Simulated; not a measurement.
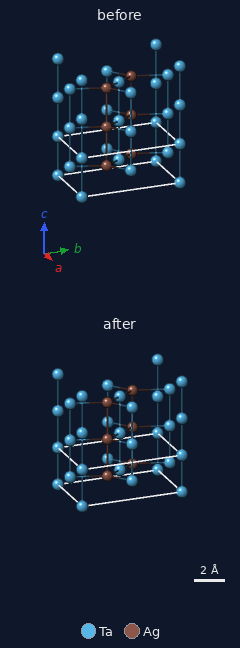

The structure of solid Ta$_{2}$Ag (a generated structure, set up in P6/mmm) (coarse preliminary run) before (top) and after (bottom) a relaxation, at one scale.

A ball-and-stick model of the cell of the calculation, repeated 1 × 1 × 3 with one cell outlined, seen slightly off an axis.

Level of theory: DFT PBE, scalar-relativistic, plane waves, PAW. (plane-wave cutoff 420 eV; k-point mesh 3 × 3 × 6; occupations gaussian; smearing width 0.1 eV; no spin polarisation; cell and atoms relaxed; force threshold 0.04 eV/Å; at most 70 steps)

Q: Summarise the run.

A: The energy falls by 0.527 eV per cell of the calculation in 4 accepted moves (6 points after the start). All forces vanish by symmetry, so only the cell relaxes. The pressure goes from −4.27 to 0.00 GPa. The SCF was repeated twice at an unchanged geometry on a basis and grid sized afresh for the cell, which shifted the energy by 0.3 meV per cell of the calculation at most. The atoms keep their places relative to the cell (all moves are under 0.005 Å). The drawn cell changes as follows: a = b 8.812 → 8.958 Å (+1.7 %), c 2.687 → 2.540 Å (−5.5 %); the volume changes by −2.3 %. Some distances before and after: Ag–Ag 2.687 → 2.540 Å, Ta–Ta 2.687 → 2.540 Å, Ag–Ta 2.544 → 2.586 Å. The space group stays P6/mmm (No. 191). The run took 60 s on 1 thread of Arm Neoverse V1 (shared host), peak memory 0.45 GiB.

Limits of the set-up: the k-point mesh is coarse for a cell with partly filled bands.
